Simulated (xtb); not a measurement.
**CH3Cl2Ga (SMILES [CH3][Ga]([Cl])[Cl]): levels of theory compared**

Aim: a comparison of 3 runs (GFN2-xTB, GFN0-xTB, GFN1-xTB) of CH3Cl2Ga. 

Program for the calculation: xtb 6.7.1.

2 further runs of the same task are left out: 2 set aside as unsound or not needed.

### Step 1. The structure to begin with

CH3Cl2Ga: 7 atoms, total charge 0, spin state singlet. As SMILES, `[CH3][Ga]([Cl])[Cl]`. The shape comes from GFN2-xTB, which is rough for such elements, and wasn't checked as a minimum.

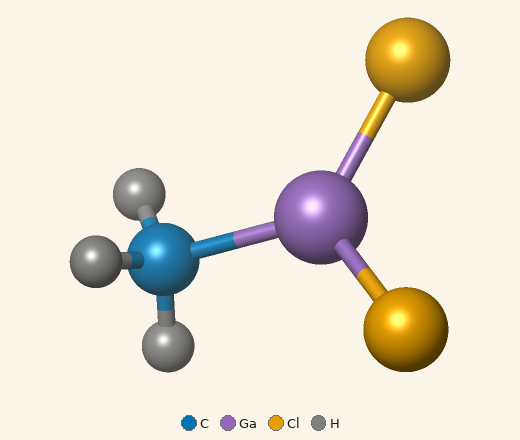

The structure, seen from a chosen angle (carbon blue, gallium purple, chlorine amber, hydrogen grey).

### Step 2. Energy and gradient at GFN2-xTB (run 1)

The input, geom.xyz:

```xyz
7
start
C     -0.21205000     1.00426000    -0.12170000
Ga     0.19845000    -0.97948000     0.11645000
Cl     1.84823000    -1.63922000     1.23277000
Cl    -0.99788000    -2.47638000    -0.74099000
H     -1.16561000     1.12662000    -0.63637000
H     -0.25273000     1.48931000     0.85528000
H      0.58159000     1.47488000    -0.70542000
```

Command:

```
$ xtb --grad --json --gfn2 -- geom.xyz > out.txt 2> xtb.err
```

Standard output:

```text
* xtb version 6.7.1
[...]
          :  # basis functions                  37          :
[...]
          :  # electrons                        24          :
[...]
          :  Hamiltonian                  GFN2-xTB          :
[...]
          :  net charge                          0          :
          :  unpaired electrons                  0          :
[...]
   *** convergence criteria satisfied after 13 iterations ***
[...]
         ::                     SUMMARY                     ::
         :::::::::::::::::::::::::::::::::::::::::::::::::::::
         :: total energy             -14.089685104330 Eh    ::
         :: gradient norm              0.000455596831 Eh/a0 ::
         :: HOMO-LUMO gap              4.334929195004 eV    ::
         ::.................................................::
         :: SCC energy               -14.151726491314 Eh    ::
         :: -> isotropic ES            0.015284071216 Eh    ::
         :: -> anisotropic ES         -0.000731981894 Eh    ::
         :: -> anisotropic XC          0.001885787402 Eh    ::
         :: -> dispersion             -0.004341689821 Eh    ::
         :: repulsion energy           0.062041386984 Eh    ::
         :: add. restraining           0.000000000000 Eh    ::
         :: total charge              -0.000000000000 e     ::
         :::::::::::::::::::::::::::::::::::::::::::::::::::::
[...]
        12        2.0000           -0.4291558             -11.6779 (HOMO)
        13                         -0.2698501              -7.3430 (LUMO)
[...]
     #   Z          covCN         q      C6AA      α(0)
     1   6 C        3.626    -0.130    23.474     6.981
     2  31 Ga       2.438     0.026   218.129    33.121
     3  17 Cl       0.793    -0.085   101.664    15.424
     4  17 Cl       0.793    -0.084   101.646    15.423
     5   1 H        0.925     0.093     1.848     2.126
     6   1 H        0.924     0.090     1.875     2.142
     7   1 H        0.924     0.089     1.884     2.147
[...]
molecular dipole:
                 x           y           z       tot (Debye)
 q only:       -0.226       1.065      -0.129
   full:       -0.230       1.074      -0.133       2.811
molecular quadrupole (traceless):
[...]
          | TOTAL ENERGY              -14.089685104330 Eh   |
          | GRADIENT NORM               0.000455596831 Eh/α |
          | HOMO-LUMO GAP               4.334929195004 eV   |
           -------------------------------------------------
[...]
```

Standard error:

```text
normal termination of xtb
```

Run time: 0.071 s. Hardware: 1 thread of Intel Xeon Platinum 8259CL at 2.50GHz (Skylake/Cascade Lake), shared host.

### Step 3. Energy and gradient at GFN0-xTB (run 2)

The input, input.xyz:

```xyz
7

C     -0.212050     1.004260    -0.121700
Ga     0.198450    -0.979480     0.116450
Cl     1.848230    -1.639220     1.232770
Cl    -0.997880    -2.476380    -0.740990
H     -1.165610     1.126620    -0.636370
H     -0.252730     1.489310     0.855280
H      0.581590     1.474880    -0.705420
```

Command:

```
$ xtb input.xyz --gfn0 --chrg 0 --grad | tee run.log
```

Standard output:

```text
* xtb version 6.7.1
[...]
[WARNING] Please study the warnings concerning your input carefully
-1- prog_main_parseArguments: The use of '--gfn0' is discouraged, please use '--gfn 0' next time
########################################################################
[...]
          :  # basis functions                  40          :
[...]
          :  # electrons                        24          :
[...]
 Zeroth order Hamiltonian       ...        0 min,  0.000 sec ( 12.100%)
[...]
         ::                     SUMMARY                     ::
         :::::::::::::::::::::::::::::::::::::::::::::::::::::
         :: total energy             -13.634801866028 Eh    ::
         :: gradient norm              0.015886178826 Eh/a0 ::
         :: HOMO-LUMO gap              4.711612192876 eV    ::
         ::.................................................::
         :: H0 energy                -13.623686607150 Eh    ::
         :: repulsion energy           0.066153348947 Eh    ::
         :: electrostat energy        -0.075507295851 Eh    ::
         :: -> Gsolv                   0.000000000000 Eh    ::
         ::    -> Gsasa                0.000000000000 Eh    ::
         ::    -> Gshift               0.000000000000 Eh    ::
         :: dispersion energy         -0.001761311974 Eh    ::
         :: short-range corr.          0.000000000000 Eh    ::
         :: add. restraining           0.000000000000 Eh    ::
         :: total charge              -0.000000000000 e     ::
         :::::::::::::::::::::::::::::::::::::::::::::::::::::
[...]
        12        2.0000           -0.4207519             -11.4492 (HOMO)
        13                         -0.2476033              -6.7376 (LUMO)
[...]
     #   Z          covCN         q      C6AA      α(0)
     1   6 C        3.626    -0.525    37.237     8.885
     2  31 Ga       2.438     0.660   236.175    33.654
     3  17 Cl       0.793    -0.292   106.298    15.759
     4  17 Cl       0.793    -0.292   106.304    15.760
     5   1 H        0.925     0.152     1.381     1.837
     6   1 H        0.924     0.149     1.400     1.850
     7   1 H        0.924     0.148     1.406     1.854
[...]
          | TOTAL ENERGY              -13.634801866028 Eh   |
          | GRADIENT NORM               0.015886178826 Eh/α |
          | HOMO-LUMO GAP               4.711612192876 eV   |
           -------------------------------------------------
[...]
```

Standard error:

```text
normal termination of xtb
```

Wall time 0.043 s (1 thread of Intel Xeon Platinum 8259CL at 2.50GHz (Skylake/Cascade Lake), shared host).

### Step 4. Energy and gradient at GFN1-xTB (run 3)

The input, start.xyz:

```xyz
7

C     -0.21205     1.00426    -0.12170
Ga     0.19845    -0.97948     0.11645
Cl     1.84823    -1.63922     1.23277
Cl    -0.99788    -2.47638    -0.74099
H     -1.16561     1.12662    -0.63637
H     -0.25273     1.48931     0.85528
H      0.58159     1.47488    -0.70542
```

Command:

```
$ xtb start.xyz --grad --gfn 1 --json > out.txt 2> xtb.err
```

Standard output:

```text
* xtb version 6.7.1
[...]
          :  # basis functions                  40          :
[...]
          :  # electrons                        24          :
[...]
          :  Hamiltonian                  GFN1-xTB          :
[...]
          :  net charge                          0          :
          :  unpaired electrons                  0          :
[...]
   *** convergence criteria satisfied after 9 iterations ***
[...]
         ::                     SUMMARY                     ::
         :::::::::::::::::::::::::::::::::::::::::::::::::::::
         :: total energy             -13.675324427992 Eh    ::
         :: gradient norm              0.040911768265 Eh/a0 ::
         :: HOMO-LUMO gap              5.710441530209 eV    ::
         ::.................................................::
         :: SCC energy               -13.747737446309 Eh    ::
         :: -> electrostatic           0.004356755698 Eh    ::
         :: repulsion energy           0.074768713054 Eh    ::
         :: dispersion energy         -0.002355694737 Eh    ::
         :: halogen bond corr.         0.000000000000 Eh    ::
         :: add. restraining           0.000000000000 Eh    ::
         :: total charge              -0.000000000000 e     ::
         :::::::::::::::::::::::::::::::::::::::::::::::::::::
[...]
        12        2.0000           -0.4373349             -11.9005 (HOMO)
        13                         -0.2274801              -6.1900 (LUMO)
[...]
     #   Z sym  total        # sym  WBO       # sym  WBO       # sym  WBO
 ---------------------------------------------------------------------------
     1   6 C    3.965 --     5 H    0.955     6 H    0.948     7 H    0.946
                             2 Ga   0.904     4 Cl   0.106     3 Cl   0.106
     2  31 Ga   3.420 --     4 Cl   1.193     3 Cl   1.191     1 C    0.904
     3  17 Cl   1.364 --     2 Ga   1.191     1 C    0.106
     4  17 Cl   1.366 --     2 Ga   1.193     1 C    0.106
     5   1 H    1.000 --     1 C    0.955
     6   1 H    1.000 --     1 C    0.948
     7   1 H    0.999 --     1 C    0.946
 ---------------------------------------------------------------------------
[...]
          | TOTAL ENERGY              -13.675324427992 Eh   |
          | GRADIENT NORM               0.040911768265 Eh/α |
          | HOMO-LUMO GAP               5.710441530209 eV   |
           -------------------------------------------------
[...]
```

Standard error:

```text
normal termination of xtb
```

Run time: 0.059 s. Hardware: 1 thread of Intel Xeon Platinum 8259CL at 2.50GHz (Skylake/Cascade Lake), shared host.

### Step 5. All runs side by side

```csv
run,level,energy (Eh),dipole moment (D),HOMO energy (eV),LUMO energy (eV),wall time
1,GFN2-xTB,-14.089685,2.81,-11.68,-7.34,0.071 s
2,GFN0-xTB,-13.634802,2.01,-11.45,-6.74,0.043 s
3,GFN1-xTB,-13.675324,3.08,-11.90,-6.19,0.059 s
```

### Step 6. Results

| quantity | value |
| --- | --- |
| run 3: total energy | -13.67532 Eh |
| run 3: dipole moment | 3.08 D |
| run 3: HOMO energy | -11.90 eV |
| run 3: LUMO energy | -6.19 eV |
| run 3: HOMO–LUMO gap | 5.71 eV |
| run 3: dispersion energy | -6.18 kJ/mol |
| run 3: largest force on an atom | 1.491 eV/Å |

**Reading.** The dipole moment (its size) runs from 2.01 D (GFN0-xTB) to 3.08 D (GFN1-xTB). The HOMO–LUMO gap runs from 4.33 eV (GFN2-xTB) to 5.71 eV (GFN1-xTB). Force-field and semi-empirical energies have zeros of their own, so their totals don't compare. All runs together took 0.17 s, the longest 0.071 s.
